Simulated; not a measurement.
# interstitial Si in Si: molecular dynamics, part 2 of 3

Aim: see whether the interstitial stays in its void or moves on. The start is relaxed first. Runs: 180 steps of 12 fs under a Langevin thermostat at 900 K; 290 steps of 2 fs at constant energy, with velocities drawn for 1260 K. The host cell (diamond) has 16 atoms; the extra atom is the last.

DFT PBE+D3(BJ), plane waves, PAW, scalar-relativistic, no spin polarisation. Earlier steps stand in the parts before.

## Step 6: What the atoms did

The trajectory, every 13 steps (energies from step 0); msd is the mean square displacement from the start, the centre of mass held:

```csv
time (fs),T (K),potential energy change (meV/atom),msd Si (Å²)
0.0,847,0.0,0.000
156.0,856,127.7,0.068
312.0,708,146.9,0.335
468.0,835,145.8,0.455
624.0,896,110.0,0.394
780.0,860,84.6,0.323
936.0,957,68.3,0.166
1092.0,685,121.2,0.291
1248.0,990,92.4,0.308
1404.0,459,135.2,0.316
1560.0,796,99.6,0.266
1716.0,695,151.6,0.416
1872.0,740,92.9,0.273
2028.0,992,152.8,0.279
2160.0,981,111.2,0.214
```

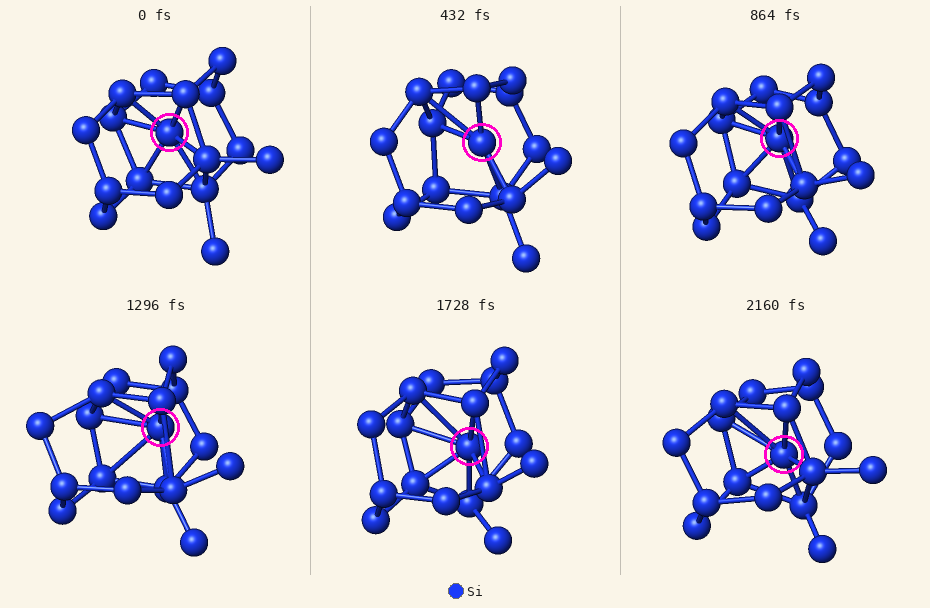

Six frames of the run, seen slightly off an axis. Each atom of the cell is drawn once, at one copy chosen for all pictures, so bonds across the cell's faces may be missing. Atoms are followed across the cell's faces. Sticks are the contacts of the first frame, kept unless stretched by 40 %.

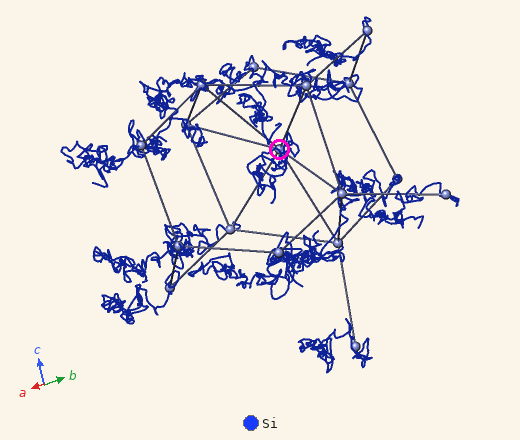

The track of every atom over the whole run, drawn from its starting place (pale balls).

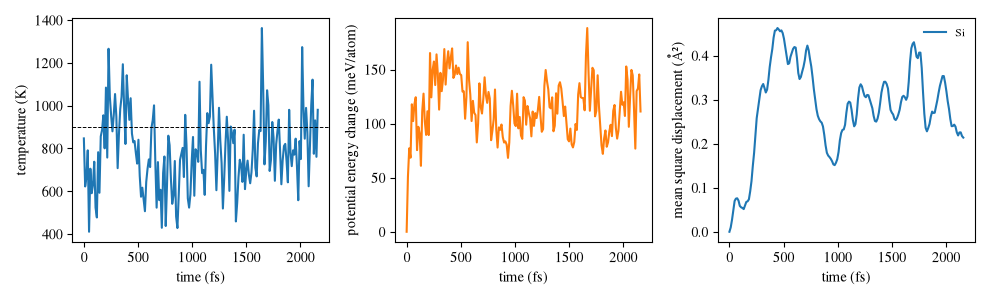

Time series of the run, each on its own scale. The dashed line is the set temperature.

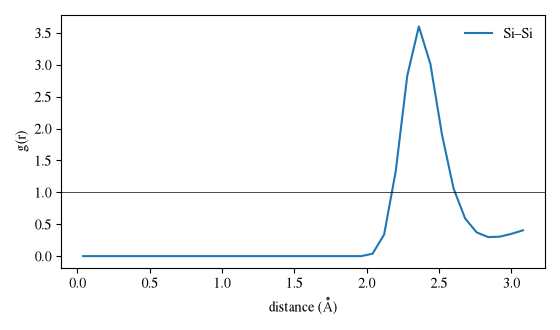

Pair distribution functions over the second half of the run, in bins of 0.08 Å, lightly smoothed, out to 3.1 Å.

First peaks of g(r) (not always the tallest), and, where a minimum follows, the mean number of second-named atoms round a first-named one up to the next minimum:

```csv
pair,peak (Å),height,minimum (Å),neighbours
Si–Si,2.36,3.6,2.84,4.5
```

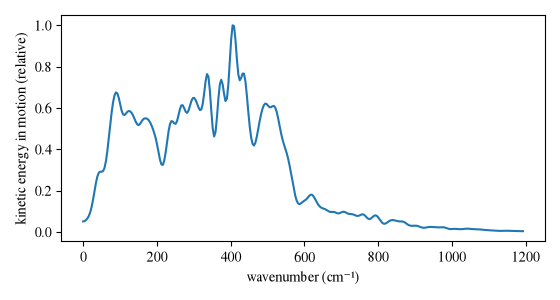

Power spectrum of the mass-weighted velocities; a run of 2160 fs resolves no finer than about 31 cm⁻¹.

Maxima of the velocity power spectrum (cm⁻¹, relative height; resolution about 31 cm⁻¹): 50 (29), 90 (68), 120 (59), 170 (55), 240 (54), 270 (61), 300 (65), 340 (76), 370 (74), 410 (100).

## Step 7: Positions and forces

Positions (Å) and forces (eV/Å):

```xyz
17
Lattice="0.000 5.430 5.430 5.430 0.000 5.430 5.430 5.430 0.000" Properties=species:S:1:pos:R:3:forces:R:3 pbc="T T T" time_fs=360.0 T=1194 dE=2.3128
Si   -0.884   -0.108   -0.210    0.611    1.299   -0.489
Si    0.166    0.881    1.841   -0.419   -0.563   -1.020
Si    3.063    3.705    0.366   -1.300   -0.272    0.154
Si    3.954    4.479    2.379    0.456   -0.042   -0.140
Si    2.371    0.513    2.413   -0.758    0.150    0.783
Si    3.502    1.764    3.978    0.139   -0.233    1.232
Si    5.466    2.764    3.232   -1.773    0.056    0.923
Si    6.696    4.394    4.056    1.472    1.349    0.976
Si   -0.678    2.775    2.822   -0.801    0.643   -0.270
Si    0.743    3.970    4.163    1.131    1.192    0.370
Si    2.083    5.662    3.014   -0.464    0.232    0.117
Si    3.389    7.251    4.487    1.553   -1.808   -0.693
Si    2.292    2.963    5.684   -1.057   -0.738   -0.780
Si    3.654    4.437    6.814    0.906   -1.492   -0.120
Si    5.072    5.496    5.341   -0.511    1.637    0.257
Si    6.129    7.049    6.953    1.901   -1.593   -1.988
Si    6.709    2.142    5.332   -1.085    0.183    0.689
17
Lattice="0.000 5.430 5.430 5.430 0.000 5.430 5.430 5.430 0.000" Properties=species:S:1:pos:R:3:forces:R:3 pbc="T T T" time_fs=720.0 T=429 dE=2.4273
Si   -0.983    0.535   -0.548   -0.862   -0.080    0.805
Si    0.057    1.366    1.891    0.745    1.112   -0.174
Si    2.667    4.013    0.373   -0.175    0.070   -0.451
Si    4.236    4.929    1.973   -0.371   -0.965   -0.592
Si    2.352    0.841    2.536   -1.178   -0.892   -0.635
Si    3.383    2.510    3.592   -0.493   -0.742    0.758
Si    5.412    3.323    3.318    2.241    0.373   -0.789
Si    6.570    5.258    4.258    0.308   -0.844    0.314
Si   -0.882    3.294    3.005    0.904   -1.266    0.374
Si    0.722    4.559    4.167    0.774   -0.337   -0.114
Si    2.454    5.858    3.114   -0.669    0.802    0.457
Si    3.621    7.448    4.786   -2.394    1.603   -1.610
Si    2.145    3.080    5.431   -0.564    0.848   -0.251
Si    3.362    4.414    6.872    0.468    1.651   -0.539
Si    4.907    6.016    5.740    1.881   -1.263    1.809
Si    6.606    7.277    7.072   -1.325   -0.786    0.915
Si    6.348    2.036    5.263    0.711    0.715   -0.278
17
Lattice="0.000 5.430 5.430 5.430 0.000 5.430 5.430 5.430 0.000" Properties=species:S:1:pos:R:3:forces:R:3 pbc="T T T" time_fs=1080.0 T=790 dE=2.1153
Si   -1.194    0.166   -0.130    0.123    0.450   -2.640
Si   -0.070    1.480    1.755   -0.331   -0.471    1.496
Si    1.897    3.763    0.574    0.682   -0.710   -0.111
Si    3.718    5.091    1.913   -0.703   -1.109    1.321
Si    1.865    0.402    2.548   -1.925   -0.199    1.249
Si    3.078    1.753    3.872    0.342    1.026    1.647
Si    4.756    3.249    3.086   -0.653    0.242    0.384
Si    5.883    4.745    4.449    1.438    0.365   -0.978
Si   -0.821    3.502    2.562    0.187    0.788    0.316
Si    0.651    4.779    4.026   -0.074   -1.254    0.499
Si    2.114    6.326    3.036    0.410    0.386    1.326
Si    3.427    8.057    4.341   -0.395   -0.798    0.782
Si    1.832    3.155    5.541    0.372    0.652   -2.719
Si    3.132    4.712    6.535    2.194    0.477   -0.206
Si    4.849    6.423    5.612   -2.289   -0.355   -0.742
Si    6.140    7.504    7.131   -0.353   -0.257    0.336
Si    6.095    1.778    5.161    0.975    0.765   -1.960
17
Lattice="0.000 5.430 5.430 5.430 0.000 5.430 5.430 5.430 0.000" Properties=species:S:1:pos:R:3:forces:R:3 pbc="T T T" time_fs=1440.0 T=747 dE=2.0463
Si   -1.101    0.681   -0.216    0.697   -0.538   -0.306
Si   -0.601    2.208    1.858    0.365   -0.262    0.493
Si    2.139    4.273    0.355   -0.482   -0.673    0.182
Si    3.516    5.308    1.852   -0.230    1.133   -0.254
Si    1.621    1.046    2.371   -1.322   -0.009    0.614
Si    2.937    2.087    4.003    0.481    1.152   -0.111
Si    4.585    3.598    2.925   -0.563    0.331    2.140
Si    6.128    4.995    4.157   -0.747    1.401   -0.543
Si   -1.162    4.427    2.951    0.284   -0.980   -0.018
Si    0.826    5.141    3.857   -0.001    0.345    0.951
Si    2.255    6.943    3.055   -1.332   -0.765   -0.447
Si    3.429    8.246    4.500    0.081    0.843   -0.406
Si    1.911    3.650    5.511   -0.056    0.312   -1.555
Si    3.141    5.288    6.510    1.202    0.987    0.045
Si    4.892    6.779    5.474   -0.142   -1.946   -0.006
Si    6.047    8.026    7.049    1.260   -1.225   -0.230
Si    6.023    2.481    5.352    0.504   -0.107   -0.548
17
Lattice="0.000 5.430 5.430 5.430 0.000 5.430 5.430 5.430 0.000" Properties=species:S:1:pos:R:3:forces:R:3 pbc="T T T" time_fs=1800.0 T=935 dE=1.3561
Si   -1.641    0.115   -0.630   -1.083   -0.045    0.589
Si   -0.217    1.849    1.916   -0.459   -0.798    1.177
Si    1.833    3.720    0.603    0.133   -0.163   -1.224
Si    3.471    5.487    1.759    0.684   -0.506   -1.202
Si    1.836    1.232    2.778    0.759   -0.595    0.794
Si    3.459    2.537    4.220   -2.380   -0.114    0.034
Si    4.687    3.813    2.751    0.186   -0.154   -0.086
Si    6.111    4.966    4.170    0.690    0.702    1.080
Si   -0.858    3.831    2.880   -0.188   -0.157    0.557
Si    0.583    5.061    4.257    1.008    0.512   -0.273
Si    1.916    6.589    2.908   -1.046    0.701    1.278
Si    3.319    7.877    4.417   -1.153    0.741   -0.238
Si    1.837    3.700    5.746    1.213    0.425   -1.505
Si    3.178    5.121    7.002    0.124    0.902   -0.526
Si    4.665    6.370    5.512   -0.435   -1.294   -0.390
Si    5.885    7.743    6.827    0.243   -0.232    1.449
Si    5.470    2.058    5.218    1.703    0.072   -1.514
17
Lattice="0.000 5.430 5.430 5.430 0.000 5.430 5.430 5.430 0.000" Properties=species:S:1:pos:R:3:forces:R:3 pbc="T T T" time_fs=2160.0 T=981 dE=1.8901
Si   -1.348   -0.047    0.155   -0.331   -0.682   -1.853
Si    0.675    1.772    2.127    0.130    1.119    0.118
Si    2.126    3.602    1.129   -1.191   -0.231   -0.463
Si    3.598    5.042    2.258    0.147   -0.320    1.113
Si    2.120    0.531    3.406    0.912   -0.137    0.397
Si    3.495    2.180    4.520   -2.685    0.595   -0.670
Si    5.090    3.601    3.428   -1.573   -0.992   -1.012
Si    6.153    4.838    4.910    0.663    0.957    1.778
Si   -0.547    3.442    3.193   -0.908    0.402    0.730
Si    0.902    4.923    4.540   -1.927    0.822   -1.562
Si    2.041    6.475    3.183    0.196   -0.131    0.869
Si    3.042    7.987    4.689    1.769   -0.713   -0.232
Si    1.795    3.416    5.833    1.747   -1.521    1.609
Si    3.260    4.607    7.282    0.575    0.366   -0.082
Si    4.400    6.242    5.902    0.096   -0.040    0.044
Si    5.891    7.485    7.308   -0.196    0.377   -1.010
Si    5.483    1.779    5.396    2.577    0.129    0.224
```

Reading of run 1. Against a set 900 K the second half averages 814 K with a spread of 160 K (in equilibrium 17 atoms would scatter by about 178 K, over a far longer run). A step of 12 fs is long for atoms as light as 28 u, and this run prints no conserved energy by which to check it. The atom that moves most swings out by 1.75 Å (the median distance to the nearest neighbour, bonds to H left out, is 2.33 Å), and none ends a neighbour distance from its start. The interstitial Si17 strays up to 1.34 Å from where this run began and ends 0.80 Å from it (the host's drift taken out).

## Step 8: Run 2

290 steps of 2 fs at constant energy, with velocities drawn for 1260 K, starting from the last frame of an earlier run, with new velocities.

input.yaml reads:

```yaml
accuracy: low
crystal:
  lattice:
    - [0.0, 5.43, 5.43]
    - [5.43, 0.0, 5.43]
    - [5.43, 5.43, 0.0]
  atoms:
    - { symbol: Si, position: [0.134084, -0.10549332, -0.14274409] }
    - { symbol: Si, position: [0.29689292, 0.09475355, 0.02951339] }
    - { symbol: Si, position: [0.23979507, -0.03189526, 0.42349931] }
    - { symbol: Si, position: [0.34088453, 0.07498919, 0.5876508] }
    - { symbol: Si, position: [0.16731233, 0.45995527, -0.06947359] }
    - { symbol: Si, position: [0.29506185, 0.53737078, 0.10633824] }
    - { symbol: Si, position: [0.17860379, 0.45276259, 0.48458694] }
    - { symbol: Si, position: [0.331038, 0.57324504, 0.55995146] }
    - { symbol: Si, position: [0.66126932, -0.07329988, -0.0274262] }
    - { symbol: Si, position: [0.7883302, 0.04778778, 0.11827558] }
    - { symbol: Si, position: [0.70140679, -0.11525528, 0.49112041] }
    - { symbol: Si, position: [0.88710893, -0.02356846, 0.58378459] }
    - { symbol: Si, position: [0.68637194, 0.38778754, -0.05717362] }
    - { symbol: Si, position: [0.7945641, 0.54651249, 0.05387398] }
    - { symbol: Si, position: [0.71310727, 0.37390497, 0.43648373] }
    - { symbol: Si, position: [0.81964488, 0.52620258, 0.55877557] }
    - { symbol: Si, position: [0.15578229, 0.83800918, 0.17182087] }
basis:
  ecutwfc: 420.0
kpoints:
  mp_grid: { grid: [2, 2, 2] }
hamiltonian:
  xc: pbe
  dispersion: d3bj
  pseudopotentials: { kind: paw, paw: { folder: soft_1 } }
scf:
  occupations: { method: fermi_dirac, width: 0.05 }
  lower_state_search: "off"
md:
  timestep: 2
  n_steps: 290
  ensemble: nve
  temperature: 1260.0
  initial_velocities: maxwell_boltzmann
  seed: 224747
```

Launch:

```sh
$ dft run input.yaml --threads 1 --pin off --max-ram 3072MiB --backend cpu --events-out ev --progress --plain --runs-dir out
```

Output, shortened:

```text
Warning: md: disabling space-group detection — thermal motion breaks the input geometry's symmetry, so no spatial operation reduces the k-mesh or symmetrises the density; time reversal is kept, so that k and −k are solved as one point where they differ and the mesh holds both, and exact [...]
Warning: RAYON_NUM_THREADS=1 ignored (pool sized by the plan → 1); use --threads N
[...]
Pseudopotentials: kind: paw
Pseudopotential: Si, paw, valence charge 4, recommended cutoff 420 eV (normal), <dir>
Functional definition: PBE
[...]
Crystal: 17 atoms, lattice volume = 320.206 Å³
[...]
md step    15: t =    30.00 fs  T =  1093.0 K  F+E_penalty+E_count = -10807.72206143 eV  E_kin = 2.260505 eV  conserved = -10805.46155632 eV  (3 SCF iters)
[...]
md step    20: t =    40.00 fs  T =   958.0 K  F+E_penalty+E_count = -10807.44212840 eV  E_kin = 1.981241 eV  conserved = -10805.46088730 eV  (6 SCF iters)
md step    21: t =    42.00 fs  T =   932.0 K  F+E_penalty+E_count = -10807.38794353 eV  E_kin = 1.927433 eV  conserved = -10805.46051079 eV  (4 SCF iters)
md step    22: t =    44.00 fs  T =   912.4 K  F+E_penalty+E_count = -10807.34707118 eV  E_kin = 1.886954 eV  conserved = -10805.46011678 eV  (4 SCF iters)
```

## Step 9: The log goes on: dynamics from the last frame of the run before

The log, continued, shortened:

```text
md step    23: t =    46.00 fs  T =   902.5 K  F+E_penalty+E_count = -10807.32625138 eV  E_kin = 1.866438 eV  conserved = -10805.45981298 eV  (4 SCF iters)
[...]
md step    34: t =    68.00 fs  T =  1138.8 K  F+E_penalty+E_count = -10807.81780973 eV  E_kin = 2.355271 eV  conserved = -10805.46253896 eV  (4 SCF iters)
[...]
md step    45: t =    90.00 fs  T =  1335.4 K  F+E_penalty+E_count = -10808.22563510 eV  E_kin = 2.761863 eV  conserved = -10805.46377208 eV  (4 SCF iters)
[...]
WARN: dispersion: an atom stands within reach of a switch of its C6 between two reference coordination numbers of its element: through that C6 alone, e_disp changes by 0.025 eV or more while the distances to its neighbours run over a stretch of 0.05 Å that contains this geometry (sites [...]
  atom   3  Si    -1.54424331     0.48537087     1.43220680
  atom   4  Si     0.69632752     0.56840915     0.58026938
  atom   5  Si     1.70468558     0.87084386    -0.23785185
  atom   6  Si    -0.35126412    -0.07216695    -0.67924785
  atom   7  Si    -1.26453384    -0.60326002    -0.38928582
  atom   8  Si     0.63547011    -1.38564159    -0.87868099
[...]
--- Band table (eV; the first three rows and the last of 8) ---
[...]
--- MD trajectory: 290 steps, t = 0.0 → 580.0 fs ---
  final state: T = 903.3 K   F+E_penalty+E_count = -10807.32764842 eV   E_kin = 1.868255 eV
  conserved energy: peak-to-peak 6.172e-3 eV (3.631e-4 eV/atom) over 580.0 fs
```

It took 21 min on 1 thread of Arm Neoverse V1, shared host; peak memory 0.6 GiB.

## Step 10: What the atoms did

One step in 21; energies are changes from step 0; msd is the mean square displacement from the start, the centre of mass held:

```csv
time (fs),T (K),potential energy change (meV/atom),total energy change (meV/atom),msd Si (Å²)
0.0,1260,0.0,0.00,0.000
42.0,932,40.0,0.05,0.117
84.0,1195,7.9,0.02,0.210
126.0,1098,19.7,-0.08,0.415
168.0,871,47.4,0.05,0.606
210.0,866,48.0,-0.01,0.690
252.0,875,46.8,-0.01,0.673
294.0,1053,25.3,0.05,0.695
336.0,969,35.4,0.01,0.756
378.0,731,64.3,0.04,0.856
420.0,628,77.0,0.10,0.923
462.0,794,56.8,0.04,0.875
504.0,1057,24.7,0.06,0.751
546.0,1079,22.0,0.00,0.701
580.0,903,43.5,0.11,0.746
```

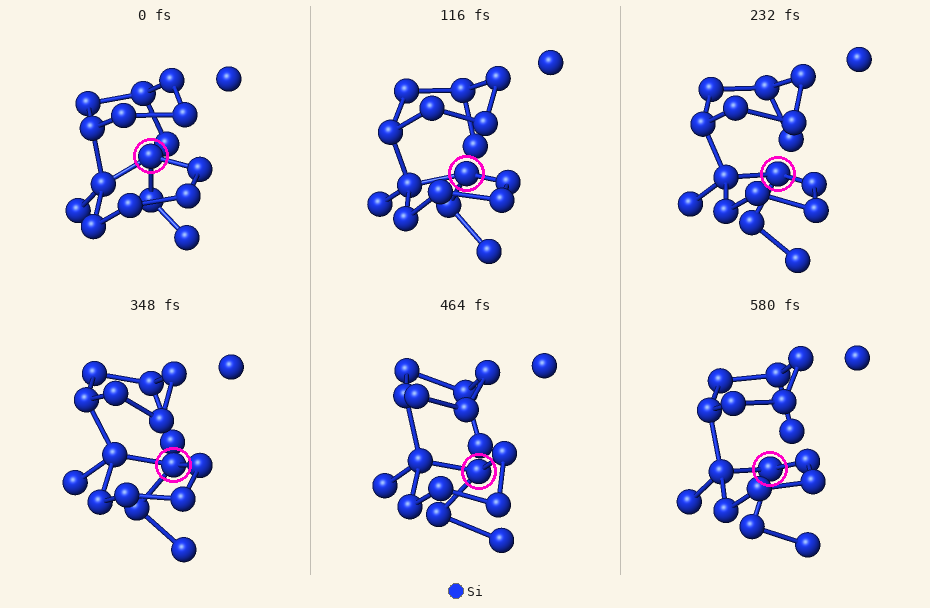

The system at six times, viewed slightly off an axis. Each atom of the cell is drawn once, at one copy chosen for all pictures, so bonds across the cell's faces may be missing. Atoms are followed across the cell's faces. Sticks are the contacts of the first frame, kept unless stretched by 40 %.

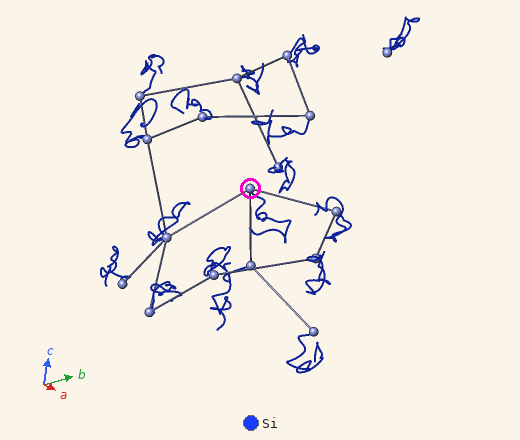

The track of every atom over the whole run, drawn from its starting place (pale balls).

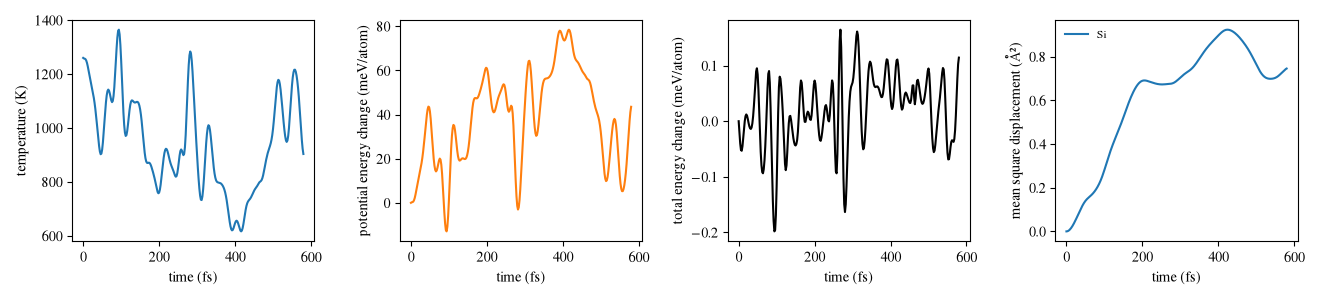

Traces against time; each panel has its own scale.

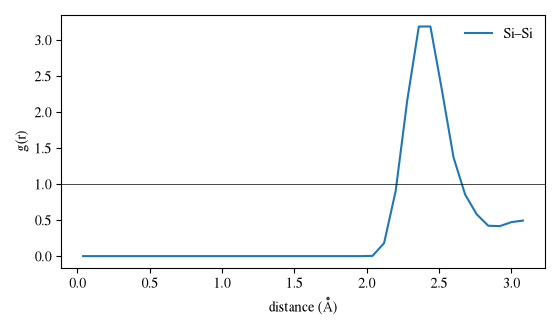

Pair distribution functions over the second half of the run, in bins of 0.08 Å, lightly smoothed, out to 3.1 Å.

First peaks of g(r) (not always the tallest), and, where a minimum follows, the mean number of second-named atoms round a first-named one up to the next minimum:

```csv
pair,peak (Å),height,minimum (Å),neighbours
Si–Si,2.44,3.2,-,-
```

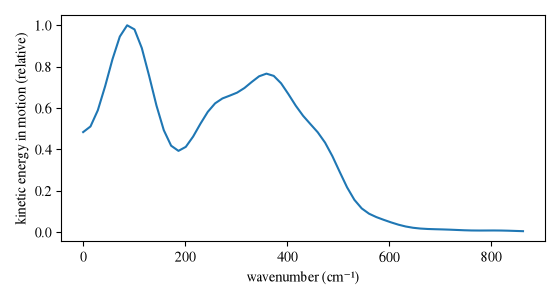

Power spectrum of the mass-weighted velocities; a run of 580 fs resolves no finer than about 120 cm⁻¹.

Maxima of the velocity power spectrum (cm⁻¹, relative height; resolution about 120 cm⁻¹): 90 (100), 360 (77).

[end of part 2 of 3]
